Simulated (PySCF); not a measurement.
# SbP with other numerical set-ups

Aim: see how much the energy and properties of SbP depend on the numerical set-up.

Program: PySCF 2.14.0. Level of theory: each script names its method and basis. These are calculated values, not measurements.

1 further run of the same task is left out (for a known fault of the program).

### 1 Where the work starts

SbP: 2 atoms, charge 0, spin multiplicity 1.

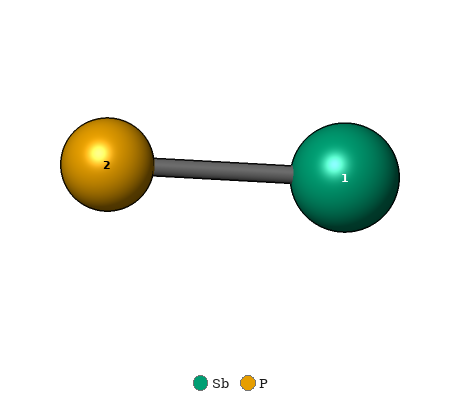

Start geometry, drawn with antimony teal, phosphorus amber; atoms are numbered from 1 in the order of the file.

### 2 Base script

input.py reads:

```python
from pyscf import gto, scf
from pyscf.hessian import thermo

mol = gto.M(
    atom='Sb 0 0 0; P 0 0 2.552',
    basis='def2-svpd',
    ecp={'Sb': 'def2-svpd'},
    charge=0,
    spin=0,
    verbose=4,
)
mf = scf.RHF(mol)
mf.kernel()
hess = mf.Hessian().kernel()
print('wavenumber (cm^-1) =', thermo.harmonic_analysis(mol, hess)['freq_wavenumber'].round(1))
mf.dip_moment()
print('orbital energies (hartree):', mf.mo_energy[..., max(0, mol.nelec[1]-3):mol.nelec[0]+3].round(4))
```

On the command line:

```bash
$ OMP_NUM_THREADS=1 python input.py
```

Its log is not repeated here.

Base result: E(SCF) = -579.817074 Eh, 13 cycles, μ = 1.84 D, wavenumbers 240 cm⁻¹.

The bond length is a typed value, not an optimised one, so the wavenumber is not that of the minimum.

### 3 Sbkjc

Edit 1 changes basis set: def2-svpd → sbkjc. The core potential changes with it: totals don't compare.

Edit input.py of step 2 so:

```diff
@@ -5,4 +5,4 @@
     atom='Sb 0 0 0; P 0 0 2.552',
-    basis='def2-svpd',
-    ecp={'Sb': 'def2-svpd'},
+    basis='sbkjc',
+    ecp={'Sb': 'sbkjc', 'P': 'sbkjc'},
     charge=0,
```

On the command line:

```bash
$ OMP_NUM_THREADS=1 python input.py
```

Output:

```text
PySCF version 2.14.0

[INPUT] verbose = 4
[INPUT] num. atoms = 2
[INPUT] num. electrons = 10
[INPUT] charge = 0
[INPUT] spin (= nelec alpha-beta = 2S) = 0
[INPUT] symmetry False subgroup None
[INPUT] Mole.unit = angstrom
[INPUT] Symbol           X                Y                Z      unit          X                Y                Z       unit  Magmom
[INPUT]  1 Sb     0.000000000000   0.000000000000   0.000000000000 AA    0.000000000000   0.000000000000   0.000000000000 Bohr   0.0
[INPUT]  2 P      0.000000000000   0.000000000000   2.552000000000 AA    0.000000000000   0.000000000000   4.822581069890 Bohr   0.0

nuclear repulsion = 5.18394603173981
number of shells = 8
number of NR pGTOs = 36
number of NR cGTOs = 16
basis = sbkjc
ecp = {'Sb': 'sbkjc', 'P': 'sbkjc'}

******** <class 'pyscf.scf.hf.RHF'> ********
method = RHF
initial guess = minao
damping factor = 0
level_shift factor = 0
DIIS = <class 'pyscf.scf.diis.CDIIS'>
diis_start_cycle = 1
diis_space = 8
diis_damp = 0
SCF conv_tol = 1e-09
SCF conv_tol_grad = None
SCF max_cycles = 50
direct_scf = True
direct_scf_tol = 1e-13
Set gradient conv threshold to 3.16228e-05
Initial guess from minao.
init E= -10.7841709330081
  HOMO = -0.125778674057277  LUMO = -0.0263427466312741  gap/eV = 2.70579
cycle= 1 E= -11.4983939135826  delta_E= -0.714  |g|= 0.287  |ddm|= 2.42
  HOMO = -0.339152048197974  LUMO = -0.0630269886489565  gap/eV = 7.51375
cycle= 2 E= -11.4222613562547  delta_E= 0.0761  |g|= 0.496  |ddm|= 0.924
  HOMO = -0.309301776540647  LUMO = -0.0537502230116574  gap/eV = 6.95391
cycle= 3 E= -11.5456214709695  delta_E= -0.123  |g|= 0.0171  |ddm|= 0.588
  HOMO = -0.306582019914547  LUMO = -0.0427847321684948  gap/eV = 7.17829
cycle= 4 E= -11.5458543594036  delta_E= -0.000233  |g|= 0.00602  |ddm|= 0.0568
  HOMO = -0.30681958098653  LUMO = -0.0443989625723674  gap/eV = 7.14083
cycle= 5 E= -11.5458795779283  delta_E= -2.52e-05  |g|= 0.00236  |ddm|= 0.0127
  HOMO = -0.306720490169687  LUMO = -0.0445045206530152  gap/eV = 7.13526
cycle= 6 E= -11.5458902928523  delta_E= -1.07e-05  |g|= 0.000781  |ddm|= 0.0131
  HOMO = -0.306763265064723  LUMO = -0.0444401326380293  gap/eV = 7.13818
cycle= 7 E= -11.5458920359086  delta_E= -1.74e-06  |g|= 8.93e-05  |ddm|= 0.00753
  HOMO = -0.306740096680189  LUMO = -0.0444363991918836  gap/eV = 7.13765
cycle= 8 E= -11.5458920440324  delta_E= -8.12e-09  |g|= 8.93e-06  |ddm|= 0.000418
  HOMO = -0.306742211242286  LUMO = -0.0444361484959025  gap/eV = 7.13771
cycle= 9 E= -11.5458920441117  delta_E= -7.93e-11  |g|= 6.01e-07  |ddm|= 4.47e-05
  HOMO = -0.306742241367974  LUMO = -0.0444362375511529  gap/eV = 7.13771
Extra cycle  E= -11.5458920441114  delta_E= 2.17e-13  |g|= 8.89e-07  |ddm|= 1.83e-06
converged SCF energy = -11.5458920441114
wavenumber (cm^-1) = [267.6]
Dipole moment(X, Y, Z, Debye): -0.00000, -0.00000, -2.00467
orbital energies (hartree): [-0.3578 -0.3067 -0.3067 -0.0444 -0.0444  0.06  ]
```

Wall time 1.3 s (1 thread of Arm Neoverse V2, shared host).

This run: E(SCF) = -11.545892 Eh, 9 cycles, μ = 2.00 D, wavenumbers 268 cm⁻¹.

### 4 Crenbl

Edit 2 changes basis set: def2-svpd → crenbl. The core potential changes with it: totals don't compare.

Edit input.py of step 2 so:

```diff
@@ -5,4 +5,4 @@
     atom='Sb 0 0 0; P 0 0 2.552',
-    basis='def2-svpd',
-    ecp={'Sb': 'def2-svpd'},
+    basis='crenbl',
+    ecp={'Sb': 'crenbl', 'P': 'crenbl'},
     charge=0,
```

On the command line:

```bash
$ OMP_NUM_THREADS=1 python input.py
```

Output:

```text
[... 4 set-up lines left out, the same as in an earlier log ...]
[INPUT] num. electrons = 20
[... 8 set-up lines left out, the same as in an earlier log ...]
nuclear repulsion = 15.5518380952194
number of shells = 18
number of NR pGTOs = 48
number of NR cGTOs = 48
basis = crenbl
ecp = {'Sb': 'crenbl', 'P': 'crenbl'}
[... 17 set-up lines left out, the same as in an earlier log ...]
init E= -72.4548204799812
  HOMO = -0.55059160451002  LUMO = -0.348919457484399  gap/eV = 5.48778
cycle= 1 E= -85.7191909671022  delta_E= -13.3  |g|=    2  |ddm|= 16.4
  HOMO = -0.204472964333408  LUMO = 0.0526802410467574  gap/eV = 6.99750
cycle= 2 E= -85.2771833060235  delta_E= 0.442  |g|= 1.84  |ddm|= 18.9
  HOMO = -0.20468665221515  LUMO = -0.0178687833684361  gap/eV = 5.08357
cycle= 3 E= -86.6556224660194  delta_E= -1.38  |g|= 0.648  |ddm|= 9.05
  HOMO = -0.275123012532102  LUMO = -0.0569589306192777  gap/eV = 5.93655
cycle= 4 E= -86.8458628152548  delta_E= -0.19  |g|= 0.252  |ddm|= 1.23
  HOMO = -0.303523933431168  LUMO = -0.0375175920355131  gap/eV = 7.23840
cycle= 5 E= -86.8717046604763  delta_E= -0.0258  |g|= 0.0655  |ddm|= 0.958
  HOMO = -0.298339145299847  LUMO = -0.0317337535446104  gap/eV = 7.25470
cycle= 6 E= -86.8737135694663  delta_E= -0.00201  |g|= 0.0115  |ddm|= 0.203
  HOMO = -0.298933177784909  LUMO = -0.0323037922710984  gap/eV = 7.25536
cycle= 7 E= -86.8738436568007  delta_E= -0.00013  |g|= 0.00505  |ddm|= 0.0427
  HOMO = -0.299019065517301  LUMO = -0.0322312715570169  gap/eV = 7.25967
cycle= 8 E= -86.8738939398399  delta_E= -5.03e-05  |g|= 0.00382  |ddm|= 0.0341
  HOMO = -0.298899599479152  LUMO = -0.0321621087404953  gap/eV = 7.25830
cycle= 9 E= -86.873905633618  delta_E= -1.17e-05  |g|= 0.000973  |ddm|= 0.0201
  HOMO = -0.298889724628696  LUMO = -0.0321541474785274  gap/eV = 7.25824
cycle= 10 E= -86.8739061550502  delta_E= -5.21e-07  |g|= 0.000252  |ddm|= 0.00591
  HOMO = -0.298877513812285  LUMO = -0.032141202912778  gap/eV = 7.25826
cycle= 11 E= -86.8739061859052  delta_E= -3.09e-08  |g|= 5.7e-06  |ddm|= 0.0015
  HOMO = -0.29887758499343  LUMO = -0.0321396268764795  gap/eV = 7.25831
cycle= 12 E= -86.8739061859197  delta_E= -1.45e-11  |g|= 8.83e-07  |ddm|= 5.4e-05
  HOMO = -0.298877579794887  LUMO = -0.0321395859468171  gap/eV = 7.25831
Extra cycle  E= -86.8739061859201  delta_E= -4.26e-13  |g|= 7.39e-07  |ddm|= 1.51e-05
converged SCF energy = -86.8739061859201
wavenumber (cm^-1) = [244.4]
Dipole moment(X, Y, Z, Debye):  0.00000,  0.00000, -1.95858
orbital energies (hartree): [-0.3519 -0.2989 -0.2989 -0.0321 -0.0321  0.0839]
```

Run time: 3.1 s. Hardware: 1 thread of Arm Neoverse V2, shared host.

Result: E(SCF) = -86.873906 Eh, 12 cycles, μ = 1.96 D, wavenumbers 244 cm⁻¹.

### 5 Lanl2dz

Edit 3 changes basis set: def2-svpd → lanl2dz. The core potential changes with it: totals don't compare.

Edit input.py of step 2 so:

```diff
@@ -5,4 +5,4 @@
     atom='Sb 0 0 0; P 0 0 2.552',
-    basis='def2-svpd',
-    ecp={'Sb': 'def2-svpd'},
+    basis='lanl2dz',
+    ecp={'Sb': 'lanl2dz', 'P': 'lanl2dz'},
     charge=0,
```

On the command line:

```bash
$ OMP_NUM_THREADS=1 python input.py
```

Output:

```text
[... 15 set-up lines left out, the same as in an earlier log ...]
number of NR pGTOs = 24
[... 1 set-up line left out, the same as in an earlier log ...]
basis = lanl2dz
ecp = {'Sb': 'lanl2dz', 'P': 'lanl2dz'}
[... 17 set-up lines left out, the same as in an earlier log ...]
init E= -3.94861024530301
  HOMO = -0.0182292584899341  LUMO = 0.0714900471908034  gap/eV = 2.44139
cycle= 1 E= -11.312930753904  delta_E= -7.36  |g|= 0.621  |ddm|= 3.93
  HOMO = -0.371260595085346  LUMO = -0.067558043083868  gap/eV = 8.26417
cycle= 2 E= -11.1003707696451  delta_E= 0.213  |g|= 0.847  |ddm|= 1.53
  HOMO = -0.29495641718918  LUMO = -0.0537707409913991  gap/eV = 6.56300
cycle= 3 E= -11.4863680986086  delta_E= -0.386  |g|= 0.0773  |ddm|= 0.975
  HOMO = -0.300347500416933  LUMO = -0.0363248073292183  gap/eV = 7.18442
cycle= 4 E= -11.4899801092046  delta_E= -0.00361  |g|= 0.0117  |ddm|= 0.108
  HOMO = -0.303018914426258  LUMO = -0.0365761599279237  gap/eV = 7.25028
cycle= 5 E= -11.4900881382824  delta_E= -0.000108  |g|= 0.00675  |ddm|= 0.0244
  HOMO = -0.302427589360681  LUMO = -0.0364953443528201  gap/eV = 7.23638
cycle= 6 E= -11.4901358945822  delta_E= -4.78e-05  |g|= 0.00278  |ddm|= 0.0168
  HOMO = -0.302458248339622  LUMO = -0.0365892532158097  gap/eV = 7.23466
cycle= 7 E= -11.4901554360118  delta_E= -1.95e-05  |g|= 0.000222  |ddm|= 0.0207
  HOMO = -0.302465043563433  LUMO = -0.0365301778833653  gap/eV = 7.23646
cycle= 8 E= -11.4901555152578  delta_E= -7.92e-08  |g|= 4.4e-05  |ddm|= 0.00118
  HOMO = -0.302461875546811  LUMO = -0.0365350119217297  gap/eV = 7.23624
cycle= 9 E= -11.4901555162213  delta_E= -9.63e-10  |g|= 1.41e-06  |ddm|= 6.6e-05
  HOMO = -0.302461825357119  LUMO = -0.0365347899811515  gap/eV = 7.23624
Extra cycle  E= -11.4901555162222  delta_E= -8.95e-13  |g|= 1.03e-06  |ddm|= 3.75e-06
converged SCF energy = -11.4901555162222
wavenumber (cm^-1) = [272.5]
Dipole moment(X, Y, Z, Debye): -0.00000, -0.00000, -2.01725
orbital energies (hartree): [-0.3507 -0.3025 -0.3025 -0.0365 -0.0365  0.0783]
```

Wall time 0.99 s (1 thread of Arm Neoverse V2, shared host).

Outcome: E(SCF) = -11.490156 Eh, 9 cycles, μ = 2.02 D, wavenumbers 272 cm⁻¹.

### 6 All runs together

```
    run  E(SCF) (hartree)  from base (eV)  cycles  gap (eV)  SCF dipole (D)  functions          after the SCF
   base       -579.817074               0      13      7.25            1.84         56  highest mode 240 cm⁻¹
  sbkjc        -11.545892  not comparable       9      7.14            2.00         16  highest mode 268 cm⁻¹
 crenbl        -86.873906  not comparable      12      7.26            1.96         48  highest mode 244 cm⁻¹
lanl2dz        -11.490156  not comparable       9      7.24            2.02         16  highest mode 272 cm⁻¹
```

Wall time on 1 thread of Arm Neoverse V2, shared host, start-up included: base 12 s; sbkjc 1.3 s; crenbl 3.1 s; lanl2dz 0.99 s.

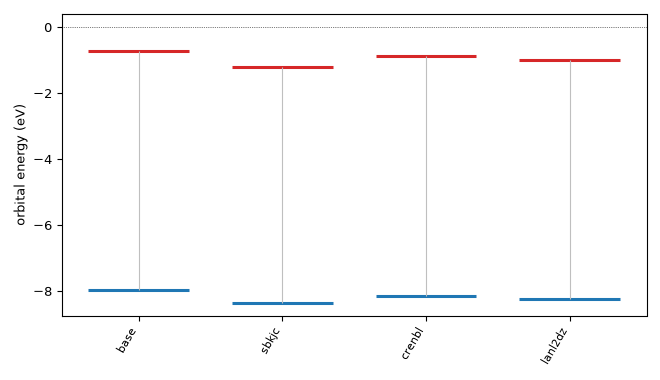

Highest filled (blue) and lowest empty (red) level of each run.

Total energies from different bases, Hamiltonians or methods carry different errors, so properties are taken as differences within one set-up.
